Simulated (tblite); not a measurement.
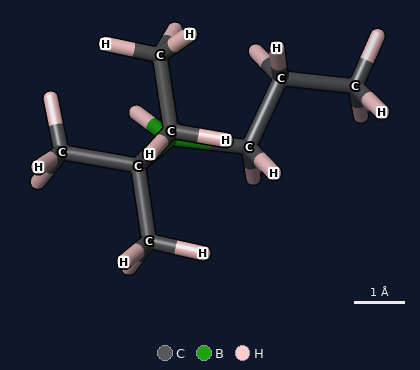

Fig. 1: The structure as given in the input (stick view, seen at a tilt). Bond lengths as drawn: B–C 1.61 to 1.63 Å, B–H 1.17 Å, C–C 1.53 to 1.56 Å and C–H 1.10 to 1.12 Å.

# C$_{8}$H$_{19}$B: geometry relaxation (part 1 of 2)

- system: C$_{8}$H$_{19}$B, SMILES CCCBC(C)(C)CC
- method: GFN2-xTB geometry optimisation, gas phase (tblite 0.8.0)

Input
```
{"job": {"kind": "relax", "xc": "GFN2-xTB", "basis": "xTB"}, "charge": 0, "multiplicity": 1}
C      3.641600     0.967800     0.239200
C      2.265000     0.857000    -0.445000
C      1.593900    -0.469500    -0.061100
B      0.169700    -0.594600    -0.808900
C     -1.225400    -0.751400     0.019100
C     -2.386200    -0.917600    -0.999700
C     -1.155700    -2.017400     0.880300
C     -1.462600     0.484800     0.939200
C     -1.649800     1.810700     0.201000
H      3.515700     0.942000     1.349400
H      4.103600     1.932100    -0.045900
H      4.292800     0.136700    -0.080100
H      1.633700     1.711000    -0.103400
H      2.415400     0.910000    -1.539900
H      1.444400    -0.507400     1.037700
H      2.216800    -1.320600    -0.365800
H      0.159000    -0.598200    -1.979800
H     -3.359000    -0.956400    -0.467500
H     -2.408700    -0.077100    -1.721700
H     -2.263200    -1.859500    -1.567600
H     -0.370700    -1.928600     1.665900
H     -2.125800    -2.184600     1.405100
H     -0.934700    -2.911200     0.277400
H     -2.384900     0.297200     1.550100
H     -0.620200     0.595900     1.649900
H     -2.619400     1.819500    -0.359300
H     -1.692400     2.642600     0.942900
H     -0.813900     2.013900    -0.491000
```

The first line tells a small driver script what to run in tblite; the rest is the geometry in Å.

Hardware: 1 CPU thread, shared host.

Command:
```bash
OMP_NUM_THREADS=1 python <driver script> task.json out
```

What the program printed
```
step      E/eV     max force
  0    -762.81444    1.304
  1    -762.95364    0.487
  2    -763.00979    0.434
  3    -763.02435    0.273
  4    -763.03073    0.132
  5    -763.03344    0.120
  6    -763.03847    0.137
  7    -763.04187    0.136
  8    -763.04385    0.074
  9    -763.04468    0.064
 10    -763.04537    0.063
 11    -763.04614    0.059
 12    -763.04692    0.054
 13    -763.04754    0.061
 14    -763.04805    0.047
 15    -763.04854    0.045
 16    -763.04901    0.055
 17    -763.04942    0.046
 18    -763.04973    0.042
 19    -763.05000    0.043
 20    -763.05030    0.044
 21    -763.05069    0.055
 22    -763.05112    0.057
 23    -763.05151    0.039
 24    -763.05185    0.037
 25    -763.05218    0.037
 26    -763.05254    0.051
 27    -763.05293    0.044
 28    -763.05334    0.038
 29    -763.05372    0.039
 30    -763.05405    0.041
 31    -763.05432    0.035
 32    -763.05453    0.035
 33    -763.05471    0.029
 34    -763.05490    0.032
 35    -763.05512    0.037
 36    -763.05539    0.035
 37    -763.05568    0.040
 38    -763.05596    0.037
 39    -763.05619    0.036
 40    -763.05641    0.030
 41    -763.05662    0.031
 42    -763.05683    0.034
 43    -763.05702    0.032
 44    -763.05720    0.029
 45    -763.05736    0.024
 46    -763.05751    0.030
 47    -763.05766    0.032
 48    -763.05784    0.039
 49    -763.05807    0.041
 50    -763.05837    0.034
 51    -763.05868    0.034
 52    -763.05894    0.032
 53    -763.05915    0.033
 54    -763.05941    0.032
 55    -763.05977    0.050
 56    -763.06020    0.054
 57    -763.06058    0.035
 58    -763.06087    0.035
 59    -763.06113    0.035
 60    -763.06138    0.046
 61    -763.06160    0.038
 62    -763.06180    0.027
 63    -763.06197    0.027
 64    -763.06218    0.032
 65    -763.06242    0.039
 66    -763.06269    0.033
 67    -763.06297    0.031
 68    -763.06326    0.036
 69    -763.06359    0.047
 70    -763.06401    0.058
 71    -763.06454    0.050
 72    -763.06512    0.041
 73    -763.06557    0.038
 74    -763.06589    0.036
 75    -763.06613    0.033
 76    -763.06636    0.034
 77    -763.06660    0.033
 78    -763.06691    0.036
 79    -763.06731    0.037
 80    -763.06775    0.040
 81    -763.06822    0.036
 82    -763.06862    0.036
 83    -763.06897    0.034
 84    -763.06929    0.033
 85    -763.06959    0.027
 86    -763.06978    0.050
 87    -763.06997    0.031
 88    -763.07013    0.026
 89    -763.07041    0.024
 90    -763.07057    0.026
 91    -763.07079    0.023
 92    -763.07093    0.023
 93    -763.07107    0.022
 94    -763.07118    0.022
 95    -763.07131    0.025
 96    -763.07143    0.025
 97    -763.07158    0.027
 98    -763.07174    0.029
 99    -763.07190    0.026
100    -763.07204    0.024
101    -763.07217    0.022
102    -763.07230    0.024
103    -763.07241    0.022
104    -763.07250    0.019
105    -763.07258    0.019
106    -763.07270    0.025
107    -763.07284    0.024
108    -763.07299    0.023
109    -763.07313    0.024
110    -763.07329    0.025
111    -763.07352    0.033
112    -763.07384    0.037
113    -763.07420    0.036
114    -763.07449    0.042
115    -763.07472    0.038
116    -763.07490    0.028
117    -763.07505    0.026
118    -763.07516    0.017
119    -763.07524    0.018
120    -763.07530    0.016
121    -763.07538    0.017
122    -763.07546    0.019
123    -763.07553    0.014
124    -763.07558    0.013
125    -763.07563    0.016
126    -763.07569    0.021
127    -763.07577    0.022
128    -763.07588    0.026
129    -763.07602    0.028
130    -763.07618    0.030
131    -763.07635    0.028
132    -763.07653    0.029
133    -763.07672    0.034
134    -763.07688    0.036
135    -763.07701    0.023
136    -763.07709    0.026
137    -763.07719    0.021
138    -763.07725    0.015
139    -763.07731    0.014
140    -763.07735    0.012
141    -763.07739    0.015
142    -763.07744    0.013
143    -763.07749    0.013
144    -763.07753    0.013
145    -763.07756    0.012
146    -763.07758    0.010
147    -763.07761    0.011
148    -763.07763    0.010
149    -763.07765    0.009
```

Trajectory as extended XYZ (Å, eV, eV/Å), 17 of the 150 frames kept, from step=0 to step=149
```
28
Properties=species:S:1:pos:R:3:forces:R:3 step=0 energy=-762.81444
C     3.6416    0.9678    0.2392   -0.1390   0.2970   0.2110
C     2.2650    0.8570   -0.4450    0.4530   0.1190   0.3080
C     1.5939   -0.4695   -0.0611   -1.3040  -0.0080  -0.0180
B     0.1697   -0.5946   -0.8089    0.1810  -0.0850   0.6390
C    -1.2254   -0.7514    0.0191    0.4080   0.3820  -0.8460
C    -2.3862   -0.9176   -0.9997   -0.2890   0.0920   0.1750
C    -1.1557   -2.0174    0.8803   -0.1080  -0.2660   0.8570
C    -1.4626    0.4848    0.9392   -0.4410  -0.3120   0.3590
C    -1.6498    1.8107    0.2010   -0.4470   0.4550  -0.0400
H     3.5157    0.9420    1.3494    0.2090  -0.0130  -0.9050
H     4.1036    1.9321   -0.0459   -0.0830  -0.5610   0.2460
H     4.2928    0.1367   -0.0801   -0.2670   0.4450   0.2340
H     1.6337    1.7110   -0.1034    0.3720  -0.5730  -0.3840
H     2.4154    0.9100   -1.5399   -0.2310   0.0520   0.4940
H     1.4444   -0.5074    1.0377    0.4010   0.0010  -0.5390
H     2.2168   -1.3206   -0.3658    0.0350   0.2880   0.1580
H     0.1590   -0.5982   -1.9798   -0.0010   0.0270   0.0040
H    -3.3590   -0.9564   -0.4675    0.4880   0.0170  -0.3460
H    -2.4087   -0.0771   -1.7217    0.0040  -0.5550   0.4730
H    -2.2632   -1.8595   -1.5676   -0.0560   0.5510   0.3350
H    -0.3707   -1.9286    1.6659   -0.5260  -0.0620  -0.5820
H    -2.1258   -2.1846    1.4051    0.6300   0.0980  -0.3810
H    -0.9347   -2.9112    0.2774   -0.0910   0.3980   0.1940
H    -2.3849    0.2972    1.5501    0.6530   0.1000  -0.3820
H    -0.6202    0.5959    1.6499   -0.3390  -0.1780  -0.3780
H    -2.6194    1.8195   -0.3593    0.9350   0.0160   0.3810
H    -1.6924    2.6426    0.9429    0.0240  -0.5640  -0.5400
H    -0.8139    2.0139   -0.4910   -0.4710  -0.1630   0.2730
28
Properties=species:S:1:pos:R:3:forces:R:3 step=9 energy=-763.04468
C     3.6340    0.9687    0.2403   -0.0080   0.0120  -0.0120
C     2.2695    0.8499   -0.4313    0.0120   0.0070   0.0170
C     1.5488   -0.4554   -0.0521    0.0490   0.0200  -0.0010
B     0.1638   -0.5933   -0.7901    0.0220   0.0240  -0.0050
C    -1.2171   -0.7392   -0.0058    0.0050  -0.0010  -0.0020
C    -2.3904   -0.9105   -0.9794    0.0060  -0.0030   0.0010
C    -1.1562   -1.9989    0.8829   -0.0050   0.0110  -0.0330
C    -1.4720    0.4677    0.9248    0.0060  -0.0120  -0.0070
C    -1.6556    1.8003    0.2027    0.0150  -0.0380   0.0020
H     3.5329    0.9392    1.3239   -0.0110  -0.0110  -0.0180
H     4.1091    1.9094   -0.0307    0.0070   0.0010  -0.0020
H     4.2903    0.1548   -0.0640   -0.0420   0.0060  -0.0020
H     1.6455    1.6938   -0.1290    0.0360   0.0260   0.0020
H     2.3893    0.9010   -1.5163    0.0050  -0.0160   0.0360
H     1.4837   -0.5028    1.0367   -0.0150   0.0150  -0.0040
H     2.1984   -1.2806   -0.3607   -0.0080  -0.0220   0.0060
H     0.1631   -0.5940   -1.9640    0.0300   0.0110   0.0080
H    -3.3437   -0.9512   -0.4540    0.0090   0.0010   0.0130
H    -2.4160   -0.0915   -1.6924   -0.0560  -0.0060  -0.0030
H    -2.2625   -1.8354   -1.5373   -0.0620  -0.0060  -0.0160
H    -0.3833   -1.9113    1.6426   -0.0100   0.0170  -0.0110
H    -2.1120   -2.1559    1.3803   -0.0020   0.0110   0.0110
H    -0.9407   -2.8765    0.2774    0.0060  -0.0200   0.0050
H    -2.3653    0.2691    1.5238    0.0030  -0.0020   0.0120
H    -0.6269    0.5556    1.6104   -0.0170   0.0100   0.0160
H    -2.5831    1.8175   -0.3642    0.0110  -0.0140   0.0020
H    -1.6928    2.6110    0.9295    0.0060  -0.0100  -0.0300
H    -0.8318    1.9857   -0.4838    0.0090  -0.0120   0.0190
28
Properties=species:S:1:pos:R:3:forces:R:3 step=19 energy=-763.05000
C     3.6378    0.9699    0.2411   -0.0010  -0.0010  -0.0060
C     2.2741    0.8579   -0.4281   -0.0160  -0.0050   0.0040
C     1.5482   -0.4430   -0.0437    0.0100   0.0050  -0.0080
B     0.1677   -0.5844   -0.7923    0.0100   0.0180  -0.0040
C    -1.2181   -0.7416   -0.0173    0.0160  -0.0060   0.0110
C    -2.4048   -0.9108   -0.9774    0.0100  -0.0020   0.0210
C    -1.1550   -1.9984    0.8743   -0.0050   0.0030  -0.0130
C    -1.4715    0.4592    0.9234    0.0030  -0.0270  -0.0060
C    -1.6487    1.7889    0.1988    0.0080  -0.0230  -0.0010
H     3.5345    0.9384    1.3236    0.0090  -0.0130   0.0090
H     4.1195    1.9073   -0.0278    0.0150   0.0100  -0.0100
H     4.2823    0.1503   -0.0684    0.0190  -0.0110   0.0130
H     1.6599    1.7101   -0.1298   -0.0030   0.0080  -0.0040
H     2.3940    0.8991   -1.5130    0.0010   0.0060   0.0170
H     1.4814   -0.4901    1.0452   -0.0250   0.0330  -0.0130
H     2.1939   -1.2735   -0.3484   -0.0010  -0.0020   0.0050
H     0.1882   -0.5777   -1.9660   -0.0190   0.0060   0.0060
H    -3.3438   -0.9495   -0.4270   -0.0210   0.0010  -0.0060
H    -2.4523   -0.0935   -1.6917   -0.0050   0.0040   0.0200
H    -2.2998   -1.8357   -1.5405   -0.0030  -0.0080   0.0150
H    -0.3823   -1.8998    1.6326   -0.0050  -0.0140  -0.0080
H    -2.1108   -2.1462    1.3744    0.0000  -0.0180   0.0170
H    -0.9409   -2.8837    0.2796    0.0060   0.0030  -0.0090
H    -2.3650    0.2576    1.5214   -0.0100   0.0120  -0.0080
H    -0.6306    0.5469    1.6147   -0.0010  -0.0120  -0.0160
H    -2.5711    1.8005   -0.3751   -0.0020   0.0140  -0.0130
H    -1.6897    2.6042    0.9189    0.0000   0.0060  -0.0090
H    -0.8181    1.9650   -0.4809    0.0110   0.0140  -0.0040
28
Properties=species:S:1:pos:R:3:forces:R:3 step=28 energy=-763.05334
C     3.6490    0.9683    0.2444   -0.0200  -0.0230  -0.0170
C     2.2833    0.8691   -0.4259   -0.0270  -0.0020  -0.0020
C     1.5376   -0.4209   -0.0419    0.0050   0.0160   0.0140
B     0.1598   -0.5730   -0.7985    0.0340   0.0170  -0.0050
C    -1.2236   -0.7523   -0.0203    0.0290   0.0010   0.0030
C    -2.4227   -0.9176   -0.9648    0.0090  -0.0040   0.0150
C    -1.1517   -2.0110    0.8680   -0.0020   0.0140  -0.0080
C    -1.4722    0.4516    0.9163    0.0000  -0.0260   0.0090
C    -1.6349    1.7806    0.1859    0.0080  -0.0190   0.0170
H     3.5484    0.9341    1.3276   -0.0050   0.0190  -0.0080
H     4.1399    1.9008   -0.0283   -0.0040  -0.0150   0.0190
H     4.2862    0.1424   -0.0633    0.0170  -0.0150  -0.0090
H     1.6776    1.7274   -0.1281    0.0030   0.0220  -0.0060
H     2.4050    0.9105   -1.5103    0.0060  -0.0010   0.0090
H     1.4503   -0.4472    1.0458    0.0000  -0.0030   0.0120
H     2.1840   -1.2610   -0.3203   -0.0360   0.0060  -0.0040
H     0.1805   -0.5497   -1.9716   -0.0240  -0.0010  -0.0010
H    -3.3545   -0.9512   -0.4021   -0.0170  -0.0100   0.0130
H    -2.4789   -0.0953   -1.6724    0.0100  -0.0240  -0.0210
H    -2.3326   -1.8436   -1.5280    0.0110   0.0040  -0.0160
H    -0.3746   -1.9142    1.6220    0.0100  -0.0110  -0.0170
H    -2.1022   -2.1641    1.3769   -0.0060  -0.0090   0.0000
H    -0.9399   -2.8932    0.2671    0.0020   0.0110   0.0060
H    -2.3711    0.2591    1.5084   -0.0180   0.0100   0.0070
H    -0.6344    0.5300    1.6119   -0.0030   0.0220  -0.0020
H    -2.5503    1.7952   -0.3995    0.0110   0.0080  -0.0080
H    -1.6841    2.5969    0.9040    0.0040   0.0150   0.0030
H    -0.7946    1.9556   -0.4825    0.0030  -0.0020   0.0000
28
Properties=species:S:1:pos:R:3:forces:R:3 step=37 energy=-763.05568
C     3.6545    0.9599    0.2447   -0.0220  -0.0010  -0.0060
C     2.2871    0.8807   -0.4246   -0.0160  -0.0070  -0.0210
C     1.5200   -0.3941   -0.0352    0.0060   0.0050  -0.0020
B     0.1478   -0.5521   -0.7994    0.0400  -0.0050  -0.0010
C    -1.2278   -0.7561   -0.0174    0.0210  -0.0030  -0.0140
C    -2.4296   -0.9287   -0.9566   -0.0060   0.0000  -0.0010
C    -1.1446   -2.0203    0.8615    0.0020   0.0160  -0.0020
C    -1.4767    0.4487    0.9183   -0.0090  -0.0230  -0.0010
C    -1.6209    1.7759    0.1806    0.0030  -0.0040   0.0090
H     3.5507    0.9304    1.3274    0.0080   0.0010   0.0050
H     4.1562    1.8867   -0.0264    0.0080  -0.0050   0.0070
H     4.2844    0.1270   -0.0619   -0.0180  -0.0040   0.0000
H     1.6970    1.7537   -0.1356    0.0090  -0.0090   0.0150
H     2.4099    0.9145   -1.5085    0.0120  -0.0100  -0.0220
H     1.4262   -0.4132    1.0526    0.0000   0.0040  -0.0110
H     2.1521   -1.2482   -0.3043   -0.0040   0.0140   0.0020
H     0.1622   -0.5259   -1.9728    0.0040   0.0130   0.0130
H    -3.3569   -0.9630   -0.3868   -0.0310  -0.0100  -0.0070
H    -2.4918   -0.1126   -1.6702    0.0000   0.0110  -0.0040
H    -2.3407   -1.8549   -1.5198    0.0180  -0.0140   0.0100
H    -0.3582   -1.9319    1.6066   -0.0020   0.0090   0.0000
H    -2.0909   -2.1786    1.3772    0.0110  -0.0070   0.0100
H    -0.9375   -2.8978    0.2517   -0.0080   0.0220   0.0010
H    -2.3819    0.2644    1.5030   -0.0140   0.0070   0.0160
H    -0.6426    0.5294    1.6181   -0.0190  -0.0160   0.0050
H    -2.5259    1.7963   -0.4203    0.0010   0.0010  -0.0030
H    -1.6738    2.5960    0.8940   -0.0020   0.0150   0.0070
H    -0.7692    1.9412   -0.4755    0.0060   0.0000  -0.0030
28
Properties=species:S:1:pos:R:3:forces:R:3 step=47 energy=-763.05766
C     3.6556    0.9492    0.2424    0.0030   0.0020   0.0070
C     2.2907    0.8903   -0.4319   -0.0020   0.0030  -0.0130
C     1.5074   -0.3699   -0.0331   -0.0080  -0.0050   0.0050
B     0.1375   -0.5302   -0.7982    0.0140   0.0010   0.0040
C    -1.2359   -0.7542   -0.0137    0.0150  -0.0140  -0.0240
C    -2.4358   -0.9421   -0.9532    0.0000   0.0000  -0.0070
C    -1.1358   -2.0207    0.8583    0.0050   0.0020   0.0020
C    -1.4911    0.4458    0.9252   -0.0060  -0.0140  -0.0120
C    -1.6078    1.7733    0.1829   -0.0020   0.0040   0.0040
H     3.5469    0.9240    1.3247    0.0050  -0.0120   0.0120
H     4.1770    1.8661   -0.0245    0.0080  -0.0050  -0.0170
H     4.2677    0.1026   -0.0616    0.0120   0.0030   0.0110
H     1.7146    1.7736   -0.1481   -0.0070   0.0050   0.0000
H     2.4186    0.9134   -1.5152    0.0030   0.0010  -0.0270
H     1.4104   -0.3752    1.0542   -0.0010  -0.0060   0.0050
H     2.1314   -1.2334   -0.2902   -0.0030   0.0000   0.0010
H     0.1553   -0.4903   -1.9712   -0.0170   0.0050   0.0130
H    -3.3677   -0.9855   -0.3901    0.0080  -0.0030   0.0030
H    -2.5041   -0.1310   -1.6725   -0.0020   0.0040   0.0020
H    -2.3305   -1.8718   -1.5086   -0.0030   0.0070  -0.0060
H    -0.3377   -1.9336    1.5911   -0.0050   0.0010  -0.0010
H    -2.0727   -2.1884    1.3884    0.0140   0.0040  -0.0010
H    -0.9351   -2.8909    0.2361    0.0010   0.0000   0.0230
H    -2.4058    0.2705    1.4985   -0.0110   0.0000  -0.0110
H    -0.6663    0.5129    1.6373   -0.0180   0.0090   0.0020
H    -2.5005    1.7991   -0.4364    0.0010   0.0030   0.0080
H    -1.6645    2.5993    0.8896   -0.0050  -0.0010   0.0080
H    -0.7427    1.9245   -0.4595    0.0010   0.0050   0.0090
28
Properties=species:S:1:pos:R:3:forces:R:3 step=56 energy=-763.06020
C     3.6641    0.9308    0.2351    0.0150   0.0050   0.0190
C     2.3029    0.8991   -0.4488    0.0060  -0.0160   0.0090
C     1.4948   -0.3388   -0.0319   -0.0280  -0.0130  -0.0050
B     0.1245   -0.4989   -0.7961    0.0200   0.0330  -0.0090
C    -1.2424   -0.7577   -0.0134    0.0200  -0.0280  -0.0420
C    -2.4366   -0.9633   -0.9560   -0.0280  -0.0060  -0.0040
C    -1.1166   -2.0196    0.8611   -0.0100   0.0010   0.0150
C    -1.5252    0.4371    0.9241    0.0050  -0.0250   0.0000
C    -1.5958    1.7728    0.1925   -0.0120   0.0130  -0.0010
H     3.5457    0.9173    1.3165   -0.0050   0.0120   0.0220
H     4.2143    1.8292   -0.0351    0.0070   0.0060  -0.0240
H     4.2568    0.0637   -0.0496    0.0050   0.0060  -0.0220
H     1.7427    1.7972   -0.1774    0.0220  -0.0020  -0.0070
H     2.4357    0.9068   -1.5324    0.0020  -0.0090   0.0040
H     1.3940   -0.3232    1.0557   -0.0020  -0.0060  -0.0200
H     2.1053   -1.2182   -0.2686   -0.0150   0.0000  -0.0030
H     0.1268   -0.4237   -1.9673    0.0180  -0.0050   0.0090
H    -3.3662   -1.0257   -0.3923   -0.0250  -0.0140   0.0180
H    -2.5237   -0.1486   -1.6695    0.0180   0.0060   0.0100
H    -2.3196   -1.8875   -1.5180    0.0210   0.0070  -0.0020
H    -0.3041   -1.9202    1.5767   -0.0150  -0.0120  -0.0040
H    -2.0406   -2.1882    1.4126    0.0000  -0.0090   0.0030
H    -0.9231   -2.8955    0.2438    0.0000   0.0320   0.0140
H    -2.4654    0.2656    1.4551   -0.0110   0.0010   0.0040
H    -0.7319    0.4893    1.6713    0.0100   0.0050   0.0170
H    -2.4673    1.8182   -0.4544   -0.0060   0.0070  -0.0140
H    -1.6622    2.5921    0.9057   -0.0150   0.0090   0.0130
H    -0.7078    1.9174   -0.4190    0.0040   0.0020   0.0020
28
Properties=species:S:1:pos:R:3:forces:R:3 step=65 energy=-763.06242
C     3.6778    0.9161    0.2292    0.0190  -0.0020   0.0040
C     2.3199    0.8985   -0.4613    0.0090  -0.0070   0.0020
C     1.4814   -0.3142   -0.0329   -0.0170  -0.0110   0.0020
B     0.1124   -0.4643   -0.7976    0.0090   0.0040   0.0090
C    -1.2480   -0.7597   -0.0134    0.0070  -0.0220  -0.0320
C    -2.4369   -0.9842   -0.9576   -0.0150  -0.0020  -0.0150
C    -1.1038   -2.0145    0.8685   -0.0010  -0.0050   0.0030
C    -1.5585    0.4301    0.9221    0.0030  -0.0200   0.0040
C    -1.5939    1.7757    0.2056   -0.0090   0.0090   0.0040
H     3.5536    0.9238    1.3104    0.0120   0.0110  -0.0010
H     4.2459    1.7981   -0.0578    0.0000   0.0170   0.0010
H     4.2562    0.0355   -0.0416    0.0060  -0.0200   0.0010
H     1.7809    1.8148   -0.2090   -0.0060  -0.0080  -0.0040
H     2.4597    0.8855   -1.5438    0.0000  -0.0060  -0.0050
H     1.3773   -0.2900    1.0538    0.0090   0.0140  -0.0040
H     2.0674   -1.2126   -0.2609    0.0090   0.0020   0.0030
H     0.1181   -0.3643   -1.9673   -0.0180  -0.0010   0.0210
H    -3.3666   -1.0774   -0.3972    0.0020  -0.0090   0.0040
H    -2.5368   -0.1591   -1.6570   -0.0190   0.0040  -0.0030
H    -2.2960   -1.8956   -1.5347    0.0160   0.0030   0.0000
H    -0.2828   -1.9071    1.5730   -0.0080   0.0000  -0.0020
H    -2.0184   -2.1862    1.4350    0.0000   0.0000  -0.0180
H    -0.9119   -2.8930    0.2554   -0.0040   0.0160  -0.0010
H    -2.5192    0.2559    1.4137   -0.0120   0.0140   0.0190
H    -0.7951    0.4698    1.7004    0.0200   0.0100   0.0130
H    -2.4404    1.8405   -0.4725   -0.0060  -0.0140  -0.0120
H    -1.6800    2.5842    0.9291   -0.0120   0.0140   0.0010
H    -0.6830    1.9207   -0.3711    0.0040   0.0110   0.0070
```

Timing: the GFN2-xTB geometry optimisation behind this (28 atoms in its input) needed 2.3 s of wall time on one thread of Arm Neoverse N1, with a peak memory of 0.18 GiB. The machine was shared with other jobs.
